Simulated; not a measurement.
# Mg2Al5: what a guessed cell relaxes into, part 3 of 3

The task: take a trial cell of Mg2Al5 to zero force and stress.

DFT PBE, scalar-relativistic, plane waves, PAW. The steps go on from the part before.

### 4 Relaxation on the finer mesh

The end of the coarse run is made exact in the group found at a tolerance of 0.06 Å and reduced to its primitive cell.

The input, input.yaml:

```yaml
crystal:
  lattice:
    - [5.3931857889, 0.0, 0.0]
    - [0.0, 5.3931857889, 0.0]
    - [0.0, 0.0, 9.8614825414]
  atoms:
    - { symbol: Mg, position: [0.0, 0.0, 0.721828315] }
    - { symbol: Mg, position: [0.0, 0.0, 0.278171685] }
    - { symbol: Al, position: [0.7450551521, 0.7450551521, 0.5] }
    - { symbol: Al, position: [0.2549448479, 0.2549448479, 0.5] }
    - { symbol: Al, position: [0.2549448479, 0.7450551521, 0.5] }
    - { symbol: Al, position: [0.7450551521, 0.2549448479, 0.5] }
    - { symbol: Al, position: [0.0, 0.0, 0.0] }
basis:
  ecutwfc: 420
kpoints:
  mp_grid: { grid: [8, 8, 4] }
hamiltonian:
  xc: pbe
scf:
  occupations: { method: gaussian, width: 0.1 }
output:
  forces: true
  stress: true
  eigenvalues: true
  write_density: true
  write_potential: true
  elf: true
  volumetric_format: npy
relax:
  adjacent_minimum: "off"
  f_tol: 0.01
  max_steps: 80
  cell: { stress_tol: 0.05 }
```

Launch:

```sh
dft run input.yaml --threads 1 --pin off --max-ram 2560MiB --backend cpu --events-out ev --progress --plain --runs-dir out
```

What it wrote:

```text
Warning: RAYON_NUM_THREADS=1 ignored (pool sized by the plan → 1); use --threads N
Engine: dft, x86_64-unknown-linux-gnu
Pseudopotentials: kind: paw
Pseudopotential: Mg, paw, valence charge 10, recommended cutoff 420 eV (normal), Mg.paw
Pseudopotential: Al, paw, valence charge 3, recommended cutoff 420 eV (normal), Al.paw
Functional definition: PBE
  parameter kappa = 0.804
  parameter beta = 0.06672455060314922
  exchange = pbe_x(kappa = kappa, mu = beta*pi^2/3)
  correlation = pbe_c(beta = beta)
Crystal: 7 atoms, lattice volume = 286.836 Å³
Basis set: ecut = 420 eV, 5589 PW (Γ), exchange–correlation on 80×80×144 points (8 copies of the dense FFT grid, shifted against one another)
Bands: 25, of which v1, the nominal top of the filled ones, is band 18 counted from 1 (17 counted from 0)
Symmetry: 16 space group operations
Space group: P4/mmm (ITA 123), of the structure as read, at distance tolerance 6.6e-5 Å
k-points: 45 of 256
Non-local potential: Mg, projectors of the file, l = 0: 3, l = 1: 2, l = 2: 1
Non-local potential: Al, projectors of the file, l = 0: 2, l = 1: 2, l = 2: 1
PAW form: soft (Blöchl's): semilocal exchange-correlation on the pseudo side does not see the compensation charge
PAW one-centre angular grid: Mg, 110 points (default); XC on 64 Gauss nodes
PAW one-centre angular grid: Al, 110 points (default); XC on 64 Gauss nodes
Initial density: superposition of atomic densities (neutral atoms: chi_scale 0, normalization atom), corrected by the library's trained network
Initial wavefunctions: pseudopotential atomic-orbital guess
Functional: x = pbe(κ = 0.804, μ = 0.2195149727645171), c = pbe(β = 0.06672455060314922)
SCF iter   1: F=—  HF=-6529.720657 eV  |F-HF|=—  |Δ(HF+E_count)|=         —  Δρ=5.18e-3  dr2=9.47e-1  ethr=1.77e-3  ⟨swp⟩=8.4  Hψ=6368  notcnv=0
preconditioner: auto → LDOS  [metal: Δε(μ)=0.015 eV  Ē_g=4.864 eV  σ=0.100 eV  W_gap=0.08  n_scr=38 (ndim 8)  ℏωp=9.6 eV  f_vac=0.140  D(μ)=3.14/eV (n_scr^D=16)  β→1.0]
SCF iter   2: F=—  HF=-6529.666068 eV  |F-HF|=—  |Δ(HF+E_count)|=   5.46e-2  Δρ=4.34e-3  dr2=8.15e-1  ethr=1.77e-3  ⟨swp⟩=3.0  Hψ=1829  notcnv=0  defer=66
SCF iter   3: F=—  HF=-6529.611931 eV  |F-HF|=—  |Δ(HF+E_count)|=   5.41e-2  Δρ=9.20e-4  dr2=3.12e-2  ethr=1.77e-3  ⟨swp⟩=1.8  Hψ=1332  notcnv=0  defer=49
SCF iter   4: F=—  HF=-6529.610118 eV  |F-HF|=—  |Δ(HF+E_count)|=   1.81e-3  Δρ=1.53e-4  dr2=1.61e-4  ethr=8.90e-5  ⟨swp⟩=1.1  Hψ=1278  notcnv=0  defer=57
SCF iter   5: F=—  HF=-6529.610158 eV  |F-HF|=—  |Δ(HF+E_count)|=   4.08e-5  Δρ=5.29e-5  dr2=6.32e-5  ethr=4.59e-7  ⟨swp⟩=2.0  Hψ=1497  notcnv=0  defer=57
SCF iter   6: F=—  HF=-6529.610141 eV  |F-HF|=—  |Δ(HF+E_count)|=   1.76e-5  Δρ=1.64e-5  dr2=7.31e-6  ethr=1.81e-7  ⟨swp⟩=1.2  Hψ=1067  notcnv=0  defer=57
SCF iter   7: F=—  HF=-6529.610141 eV  |F-HF|=—  |Δ(HF+E_count)|=   3.92e-8  Δρ=2.52e-6  dr2=1.18e-7  ethr=2.09e-8  ⟨swp⟩=1.4  Hψ=1070  notcnv=0  defer=57
SCF iter   8: F=-6529.610141 eV  HF=-6529.610141 eV  |F-HF|=1.24e-9  |Δ(HF+E_count)|=   4.05e-8  Δρ=5.19e-7  dr2=3.32e-9  ethr=2.86e-10  ⟨swp⟩=16.5  Hψ=7952  notcnv=0
SCF 1 converged in 8 iterations: F = -6529.610141 eV  dr2 = 3.32e-9
relax step   1: F+E_penalty+E_count = -6529.61014091 eV  Δ(F+E_penalty+E_count) = +0.000e0 eV  max|allowed force component| = 1.245e-1 eV/Å  Δτ_max = 0.0000 Å  P = -0.102 GPa  Ω = 286.836 Å³  (8 SCF iters, dr2 threshold 1.00e-7 eV, accepted)
Crystal: 7 atoms, lattice volume = 285.196 Å³
Basis set: ecut = 420 eV, 5545 PW (Γ), exchange–correlation on 80×80×144 points (8 copies of the dense FFT grid, shifted against one another)
Initial density: handed on by an earlier stage of this run
Initial wavefunctions: those handed on with the density
iter 1 solved again at ethr=6.23e-5 eV; its pass at ethr=3.10e-3 eV (dr2=2.18e-2 eV) is discarded
SCF iter   1: F=—  HF=-6529.631482 eV  |F-HF|=—  |Δ(HF+E_count)|=         —  Δρ=9.68e-4  dr2=2.12e-2  ethr=6.23e-5  ⟨swp⟩=1.1  Hψ=6818  notcnv=0
preconditioner: auto → LDOS  [metal: Δε(μ)=0.003 eV  Ē_g=4.800 eV  σ=0.100 eV  W_gap=0.02  n_scr=38 (ndim 8)  ℏωp=9.6 eV  f_vac=0.156  D(μ)=5.50/eV (n_scr^D=36)  β→1.0]
SCF iter   2: F=—  HF=-6529.629189 eV  |F-HF|=—  |Δ(HF+E_count)|=   2.29e-3  Δρ=3.50e-4  dr2=8.66e-4  ethr=6.05e-5  ⟨swp⟩=1.5  Hψ=1164  notcnv=0
SCF iter   3: F=—  HF=-6529.629299 eV  |F-HF|=—  |Δ(HF+E_count)|=   1.10e-4  Δρ=1.19e-4  dr2=1.36e-4  ethr=2.48e-6  ⟨swp⟩=2.0  Hψ=1474  notcnv=0
SCF iter   4: F=—  HF=-6529.629281 eV  |F-HF|=—  |Δ(HF+E_count)|=   1.78e-5  Δρ=2.85e-5  dr2=8.27e-6  ethr=3.88e-7  ⟨swp⟩=2.0  Hψ=1499  notcnv=0
SCF iter   5: F=-6529.629283 eV  HF=-6529.629283 eV  |F-HF|=9.22e-8  |Δ(HF+E_count)|=   2.10e-6  Δρ=9.57e-6  dr2=3.18e-7  ethr=2.00e-9  ⟨swp⟩=14.0  Hψ=10092  notcnv=0
the search or the solves at the SCF's close seem to have found levels that the self-consistency loop had missed (the run counts 1). By its estimate they hold under 1e-12 electrons; where the run keeps them, the occupations were computed again with them
SCF 2 converged in 5 iterations: F = -6529.629283 eV  dr2 = 3.18e-7
  Residual-converged pass: ⟨swp⟩=1.0  Hψ=1307  notcnv=0  max |occ|·‖R‖ = 7.0e-9 eV (tolerance 1.0e-8 eV)  dr2=3.18e-7  dr2_onsite=6.70e-8  max |Δocc| = 7.2e-11
relax step   2: F+E_penalty+E_count = -6529.62928335 eV  Δ(F+E_penalty+E_count) = -1.914e-2 eV  max|allowed force component| = 3.802e-2 eV/Å  Δτ_max = 0.0232 Å  P = -0.023 GPa  Ω = 285.196 Å³  energy of the carried Pulay correction = +1.607e-4 eV  (5 SCF iters, dr2 threshold 7.00e-7 eV, accepted)
Crystal: 7 atoms, lattice volume = 284.644 Å³
iter 1 solved again at ethr=5.72e-6 eV; its pass at ethr=3.10e-3 eV (dr2=2.00e-3 eV) is discarded
SCF iter   1: F=—  HF=-6529.630735 eV  |F-HF|=—  |Δ(HF+E_count)|=         —  Δρ=3.04e-4  dr2=2.10e-3  ethr=5.72e-6  ⟨swp⟩=2.9  Hψ=6530  notcnv=0
preconditioner: auto → LDOS  [metal: Δε(μ)=0.001 eV  Ē_g=4.806 eV  σ=0.100 eV  W_gap=0.01  n_scr=38 (ndim 8)  ℏωp=9.6 eV  f_vac=0.150  D(μ)=5.27/eV (n_scr^D=36)  β→1.0]
SCF iter   2: F=—  HF=-6529.630447 eV  |F-HF|=—  |Δ(HF+E_count)|=   2.88e-4  Δρ=1.38e-4  dr2=1.26e-4  ethr=5.72e-6  ⟨swp⟩=2.0  Hψ=1370  notcnv=0
SCF iter   3: F=—  HF=-6529.630449 eV  |F-HF|=—  |Δ(HF+E_count)|=   2.17e-6  Δρ=4.84e-5  dr2=3.09e-5  ethr=3.59e-7  ⟨swp⟩=2.0  Hψ=1528  notcnv=0
SCF iter   4: F=—  HF=-6529.630438 eV  |F-HF|=—  |Δ(HF+E_count)|=   1.10e-5  Δρ=9.51e-6  dr2=7.05e-7  ethr=8.83e-8  ⟨swp⟩=2.0  Hψ=1408  notcnv=0
SCF iter   5: F=—  HF=-6529.630439 eV  |F-HF|=—  |Δ(HF+E_count)|=   3.61e-7  Δρ=2.58e-6  dr2=1.19e-7  ethr=2.58e-10  ⟨swp⟩=12.4  Hψ=8204  notcnv=0
SCF iter   6: F=-6529.630439 eV  HF=-6529.630439 eV  |F-HF|=2.69e-9  |Δ(HF+E_count)|=   1.54e-8  Δρ=8.64e-7  dr2=2.89e-9  ethr=2.58e-10  ⟨swp⟩=8.4  Hψ=6006  notcnv=0
SCF 3 converged in 6 iterations: F = -6529.630439 eV  dr2 = 2.89e-9
relax step   3: F+E_penalty+E_count = -6529.63043857 eV  Δ(F+E_penalty+E_count) = -1.155e-3 eV  max|allowed force component| = 9.483e-3 eV/Å  Δτ_max = 0.0049 Å  P = -0.002 GPa  Ω = 284.644 Å³  energy of the carried Pulay correction = +2.150e-4 eV  (6 SCF iters, dr2 threshold 9.03e-8 eV, accepted)
Basis set: ecut = 420 eV, 5545 PW (Γ), exchange–correlation on 72×72×144 points (8 copies of the dense FFT grid, shifted against one another)
Initial wavefunctions: pseudopotential atomic-orbital guess (no wavefunctions were taken with the density)
iter 1 solved again at ethr=1.25e-6 eV; its pass at ethr=3.10e-3 eV (dr2=4.39e-4 eV) is discarded
SCF iter   1: F=—  HF=-6529.630202 eV  |F-HF|=—  |Δ(HF+E_count)|=         —  Δρ=1.39e-5  dr2=1.44e-7  ethr=1.25e-6  ⟨swp⟩=3.1  Hψ=8855  notcnv=0
eigensolver tolerance schedule: the retry pair's looser diagonalisation over-reported the residual by 3036.68 of it (diagonalisation noise at an unbounded share of the residual, at the tolerance the schedule requests for it); recorded, not acted on — ethr = c·dr2/N_el stays at c = 1.0e-1
preconditioner: auto → LDOS  [metal: Δε(μ)=0.011 eV  Ē_g=4.810 eV  σ=0.100 eV  W_gap=0.06  n_scr=38 (ndim 8)  ℏωp=9.6 eV  f_vac=0.147  D(μ)=5.23/eV (n_scr^D=36)  β→1.0]
SCF iter   2: F=—  HF=-6529.630309 eV  |F-HF|=—  |Δ(HF+E_count)|=   1.07e-4  Δρ=3.40e-6  dr2=9.92e-8  ethr=4.13e-10  ⟨swp⟩=3.3  Hψ=2485  notcnv=0
SCF iter   3: F=—  HF=-6529.630309 eV  |F-HF|=—  |Δ(HF+E_count)|=   1.58e-7  Δρ=1.65e-6  dr2=2.06e-8  ethr=2.83e-10  ⟨swp⟩=1.0  Hψ=1125  notcnv=0
SCF iter   4: F=—  HF=-6529.630309 eV  |F-HF|=—  |Δ(HF+E_count)|=   1.52e-7  Δρ=2.14e-7  dr2=1.61e-10  ethr=5.89e-11  ⟨swp⟩=2.2  Hψ=1386  notcnv=0
SCF iter   5: F=-6529.630309 eV  HF=-6529.630309 eV  |F-HF|=2.55e-11  |Δ(HF+E_count)|=   2.69e-9  Δρ=9.85e-8  dr2=6.73e-11  ethr=1.00e-12  ⟨swp⟩=10.1  Hψ=5988  notcnv=0
SCF 4 converged in 5 iterations: F = -6529.630309 eV  dr2 = 6.73e-11
relax step   4: F+E_penalty+E_count = -6529.63030916 eV  Δ(F+E_penalty+E_count) = +1.294e-4 eV  max|allowed force component| = 9.490e-3 eV/Å  Δτ_max = 0.0000 Å  P = -0.003 GPa  Ω = 284.644 Å³  stress off target by 1.34e-2 GPa  SCF on the basis re-selected at this cell (its energy is not comparable with the rows above)  (5 SCF iters)
basis re-selected at this cell: Δ(F+E_penalty+E_count) = +1.294e-4 eV, ΔP = -0.001 GPa vs the last step (what re-selecting the basis moved, of the pressure what is left beyond the Pulay correction that the steps carried, after the strain that the cell walked since its last selection, with what the two solves' SCF thresholds leave and, on support functions, any second-order correction that the steps lacked; it is no measure of the basis error at this ecutwfc). The dense FFT grid was sized anew with the basis: this SCF ran on 36×36×72 points, the steps before it on 40×40×72, so part of this shift can come from that change (see relax.cell in the input reference). This SCF's stress stands 1.34e-2 GPa from its target on what of the cell is left free (relax.cell.stress_tol is 5.00e-2 GPa) and its largest allowed force component is 9.49e-3 eV/Å (relax.f_tol is 1.00e-2 eV/Å): within both
SCF converged after 5 iterations
Free energy (F): -6529.630309 eV
Harris-Foulkes:  -6529.630309 eV  (|F-HF|=2.55e-11)
Internal energy: -6529.604161 eV  (E = F + TS)
E sigma→0 (E₀):  -6529.617235 eV
Entropy (-TS):   -0.026148 eV (-3.735 meV/atom)
Fermi energy:    1.289908 eV
--- Per-component energies (eV) ---
  E_band       = -834.884975
  E_kinetic    = 247.802126
  E_local      = -4692.687526  (includes V_loc(G=0)·N_el)
  E_nonlocal   = 247.524993
  E_hartree    = 1820.862452
  E_xc         = -244.833487
  E_vxc        = -203.543239  (∫ρ·V_xc dr)
  E_paw        = -2922.161508  (= ΣΔE_a)
  E_vpaw       = -75.706195  (= ΣTr[D̂ρ^β])
  E_aug_tail   = -0.000016  (compensation charges beyond the density's cutoff)
  E_ewald      = -986.111196
  E_smearing   = -0.026148  (= −TS)
  E_closure    = 0.000000  (closes the sum)
  Σ components = -6529.630309   (vs F -6529.630309, Δ=0.00e0)
--- Forces (eV/Å), atoms counted from 1 ---
  atom   1  Mg    -0.00000000     0.00000000    -0.00949002
  atom   2  Mg     0.00000000     0.00000000     0.00949002
  atom   3  Al     0.00438894     0.00438894    -0.00000000
  atom   4  Al    -0.00438894    -0.00438894     0.00000000
  atom   5  Al    -0.00438894     0.00438894     0.00000000
  atom   6  Al     0.00438894    -0.00438894    -0.00000000
  atom   7  Al    -0.00000000    -0.00000000     0.00000000
  max |Σ_I F_I| component: 2.60e-18 eV/Å
--- Stress (GPa, compression-positive) ---
        0.002334      -0.000000       0.000000
       -0.000000       0.002334       0.000000
        0.000000       0.000000      -0.013446
  P = ⅓ Tr σ = -0.0029 GPa (-0.029 kbar)
--- Band table (eV; the first three rows and the last of 45) ---
  k-point 0: bands = ["-74.8113", "-74.8113", "-41.5947", "-41.5947", "-41.5947", "-41.5947", "-41.5110", "-41.5109", "-7.0066", "-3.6164", "-2.2798", "-2.0826", "-2.0573", "-2.0573", "-1.4761", "0.5509", "2.0187", "2.0187", "2.1332", "2.3071", "2.3071", "2.4537", "2.4537", "3.9422", "3.9564"]
  k-point 1: bands = ["-74.8113", "-74.8113", "-41.5947", "-41.5947", "-41.5947", "-41.5947", "-41.5110", "-41.5109", "-7.0052", "-3.6812", "-2.1661", "-2.0568", "-2.0568", "-1.9749", "-1.4759", "0.0204", "2.0053", "2.0053", "2.0833", "2.0833", "2.7974", "2.7974", "2.8444", "3.8278", "3.9574"]
  k-point 2: bands = ["-74.8113", "-74.8113", "-41.5947", "-41.5947", "-41.5947", "-41.5947", "-41.5110", "-41.5109", "-7.0039", "-3.7369", "-2.1397", "-2.0562", "-2.0562", "-1.7173", "-1.4758", "-0.4483", "1.9446", "1.9446", "2.0379", "2.0379", "3.0333", "3.0333", "3.6394", "3.9220", "3.9585"]
  k-point 44: bands = ["-74.8113", "-74.8113", "-41.5947", "-41.5947", "-41.5947", "-41.5947", "-41.5110", "-41.5109", "-5.0394", "-4.2585", "-4.2585", "-4.1100", "-3.3667", "-0.4557", "0.0131", "0.5576", "0.5576", "1.7234", "1.9138", "1.9138", "3.4359", "3.4359", "4.3295", "4.3295", "4.4155"]
--- Relaxed structure (3 steps of the walk, 3 accepted, 1 SCFs on fresh bases) ---
  F+E_penalty+E_count = -6529.63030916 eV   max|allowed force component| = 9.490e-3 eV/Å   (the final SCF, on the basis selected at the relaxed cell)
  cell:  # Å, volume = 284.6444 Å³
    - [5.3369412813589205, 3.1499587874641828e-34, 0.0]
    - [3.1499587874641828e-34, 5.3369412813589205, 0.0]
    - [0.0, 0.0, 9.993503480618987]
  atoms:
    - { symbol: Mg, position: [-2.297506975703533e-20, 2.297506975703531e-20, 0.7246798992930857] }
    - { symbol: Mg, position: [-2.297506975703522e-20, 2.297506975703531e-20, 0.2753201007069145] }
    - { symbol: Al, position: [0.7476300916226009, 0.7476300916226009, 0.5000000000000001] }
    - { symbol: Al, position: [0.2523699083773991, 0.25236990837739903, 0.5000000000000001] }
    - { symbol: Al, position: [0.25236990837739903, 0.7476300916226009, 0.5000000000000001] }
    - { symbol: Al, position: [0.7476300916226009, 0.2523699083773991, 0.5000000000000001] }
    - { symbol: Al, position: [-2.2975069757035238e-20, 2.2975069757035338e-20, 0.0] }
```

Wall time 58 s (1 thread of Intel Xeon at 2.60GHz (Ice Lake), shared host); peak memory 0.68 GiB.

The steps of the relaxation:

| step | E - E(step 1) (eV/cell) | largest force component (eV/Å) | pressure (GPa) | volume (Å³) |
| --- | --- | --- | --- | --- |
| 1 | 0.0000 | 0.1245 | -0.10 | 286.84 |
| 2 | -0.0191 | 0.0380 | -0.02 | 285.20 |
| 3 | -0.0203 | 0.0095 | 0.00 | 284.64 |
| 4 | -0.0202 | 0.0095 | 0.00 | 284.64 |

Step 1 is the start. Step 4 repeats the geometry before it on a plane-wave basis chosen anew for that cell, so its energy need not be comparable with the rows above.

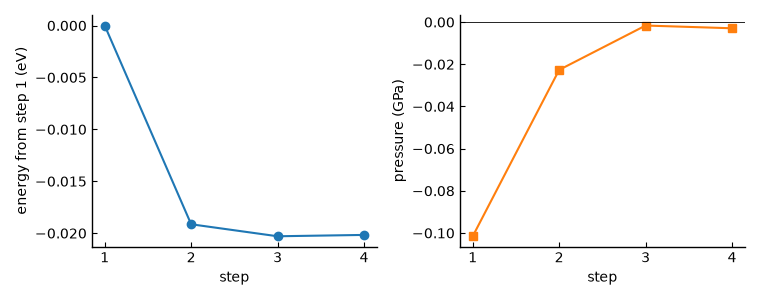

Energy and pressure along the relaxation.

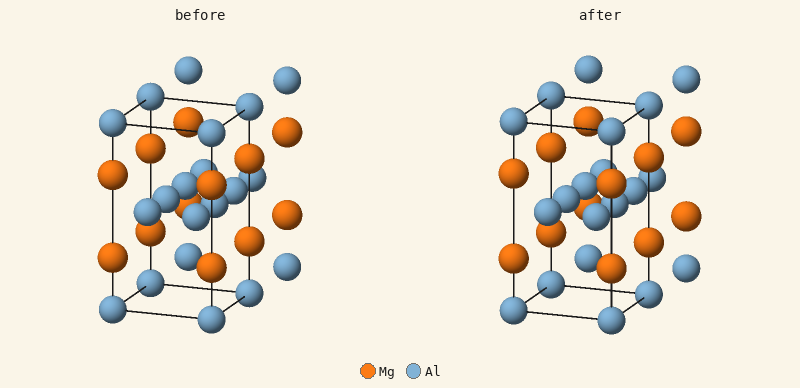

Before and after, at one scale.

|  | before | after | change |
| --- | --- | --- | --- |
| a (Å) | 5.393 | 5.337 | -1.0 % |
| b (Å) | 5.393 | 5.337 | -1.0 % |
| c (Å) | 9.861 | 9.994 | +1.3 % |
| volume (Å³/atom) | 40.98 | 40.66 | -0.8 % |
| shortest distance (Å) | 2.643 | 2.643 | 0.0 % |
| space group (0.01 Å) | P4/mmm | P4/mmm | same |

The run keeps the 16 symmetry operations of the start, so it could not have lowered the symmetry.

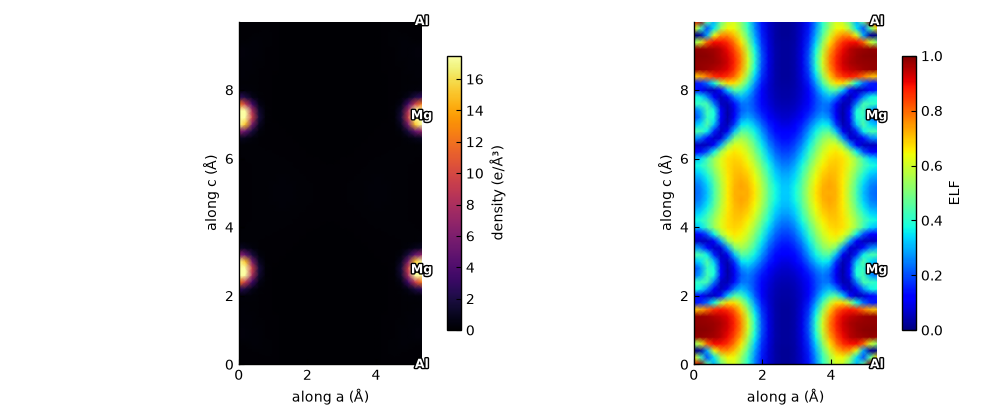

Density (left) and ELF (right) in a lattice plane of the grid's cell (edges 5.34 and 9.99 Å, at 0.000 of the third edge), which holds Mg and Al. Only atoms in the plane are labelled; the density scale stops at 17.48 e/Å³. Both are smooth fields of the valence electrons: close to the nuclei they are not physical.

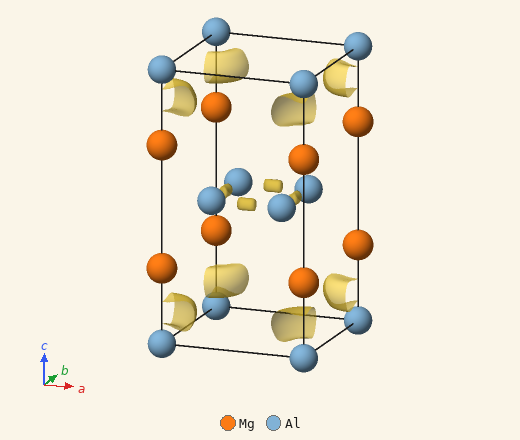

Surface of ELF = 0.85, drawn in one cell.

Maxima of ELF outside the ion cores: 0.99 on the Al–Mg line, 1.0 Å from Al; 0.98 on the Mg–Al line, 1.4 Å from Mg; 0.86 on the Al–Al line, 1.0 Å from Al.

### 5 Changing settings: ecutwfc 51.4 Ry

The input, input.yaml:

```yaml
crystal:
  lattice:
    - [5.3369412814, 0.0, 0.0]
    - [0.0, 5.3369412814, 0.0]
    - [0.0, 0.0, 9.9935034806]
  atoms:
    - { symbol: Mg, position: [0.0, 0.0, 0.7246798993] }
    - { symbol: Mg, position: [0.0, 0.0, 0.2753201007] }
    - { symbol: Al, position: [0.7476300916, 0.7476300916, 0.5] }
    - { symbol: Al, position: [0.2523699084, 0.2523699084, 0.5] }
    - { symbol: Al, position: [0.2523699084, 0.7476300916, 0.5] }
    - { symbol: Al, position: [0.7476300916, 0.2523699084, 0.5] }
    - { symbol: Al, position: [0.0, 0.0, 0.0] }
basis:
  ecutwfc: "51.4 Ry"
kpoints:
  mp_grid: { grid: [8, 8, 4] }
hamiltonian:
  xc: pbe
scf:
  occupations: { method: gaussian, width: 0.1 }
output:
  forces: true
  eigenvalues: true
  stress: true
```

Launch:

```sh
dft run input.yaml --threads 1 --pin off --max-ram 2560MiB --backend cpu --events-out ev --progress --plain --runs-dir out
```

What it wrote, shortened:

```text
Warning: RAYON_NUM_THREADS=1 ignored (pool sized by the plan → 1); use --threads N
[...]
[... 4 set-up lines as earlier in the session ...]
[...]
Crystal: 7 atoms, lattice volume = 284.644 Å³
[...]
  atom   4  Al    -0.00448169    -0.00448169     0.00000000
  atom   5  Al    -0.00448169     0.00448169     0.00000000
  atom   6  Al     0.00448169    -0.00448169     0.00000000
  atom   7  Al    -0.00000000    -0.00000000     0.00000000
[...]
--- Stress (GPa, compression-positive) ---
        0.002732       0.000000       0.000000
        0.000000       0.002732       0.000000
        0.000000       0.000000      -0.014439
  P = ⅓ Tr σ = -0.0030 GPa (-0.030 kbar)
--- Band table (eV; the first three rows and the last of 45) ---
[... band rows left out ...]
[...]
```

It took 27 s on 1 thread of Intel Xeon at 2.60GHz (Ice Lake), shared host; peak memory 0.95 GiB.

```tsv
run	ending	energy change	pressure (GPa)	gap (eV)	force (eV/Å)	cycles	time
step 4	converged	0	0.0	0.00	0.01	-	58 s
variant	converged	-0.4 meV/atom	0.0	0.00	0.01	7	27 s
```

Changing the cutoff leaves the energy as it was (-0.4 meV/atom).

### 6 What came out

This closing draws on all 3 parts. Changes of volume or cell count from the first structure of part 1.

| quantity | value |
| --- | --- |
| symmetry at the end (tolerance 0.05 Å) | space group P4/mmm (No. 123) |
| conventional cell | a = 5.337 Å, b = 5.337 Å, c = 9.994 Å, α = 90.00°, β = 90.00°, γ = 90.00° |
| volume | 40.66 Å³/atom |
| energy over the elements | +0.79 eV/atom |
| gap on the mesh | none (metal) |

In words: The space group P4/mmm (No. 123) is kept, and the volume per atom grows by 111.2 % from the first guess. The formation energy is positive, so the separate elements lie lower. No finished test with a distortion of lower symmetry is shown, so the end may be a saddle point. Where forces pass 15 eV/Å atoms stand far too close, the PAW spheres overlap strongly and those numbers are rough.
